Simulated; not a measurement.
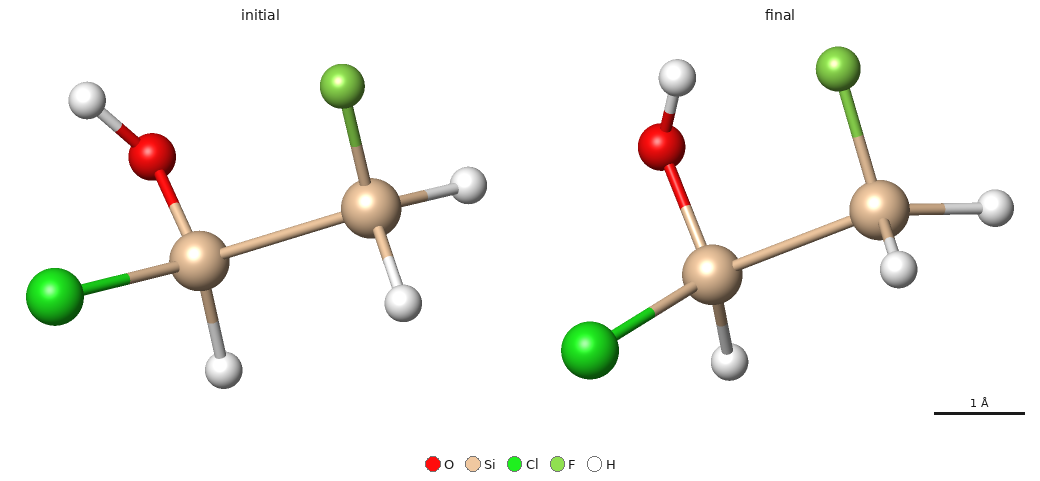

The structure of Si$_{2}$H$_{4}$OClF (coarse preliminary run) before (left) and after (right) a relaxation, at one scale.

The picture is a ball-and-stick view, seen at a tilt.

The start comes from a force field.

Level of theory: RKS PBE-D4/def2-SVP. Settings: force threshold 0.03 eV/Å; at most 200 steps.

Question: Describe what moved and what it gained.

Answer: After 20 accepted moves (21 points after the start) the energy has fallen by 40.7 kJ/mol. Largest force component: 3.4 eV/Å at the start, 0.0091 eV/Å at the end. The line search rejected the trial step at point 6 of the run, counted from 0. The forces were under the threshold at step 12 (counted from 0), but the run went on from there. The atom that moves furthest after the best rigid fit is an H atom (0.93 Å). Largest moves by element: H 0.93 Å, F 0.70 Å, Cl 0.63 Å, O 0.30 Å, Si 0.18 Å. Some distances before and after: O–Si 1.606 → 1.677 Å, H–O 1.044 → 0.978 Å, H–Si 1.443 → 1.505 Å, F–Si 1.604 → 1.662 Å. Bond angles that change, for instance: O–Si–Si 114.6° → 102.6°, Si–Si–F 108.1° → 98.8°, Si–Si–H 110.4° → 119.4°. Among other motions, groups turn about O–Si by about 60°, Si–Si by about 30°.

Run time: a run of the calculation behind this (9 atoms in its input) took 26 s of wall time on 4 threads of Intel Xeon Platinum 8488C. The host was shared, so the time is rough. The program was a development build.
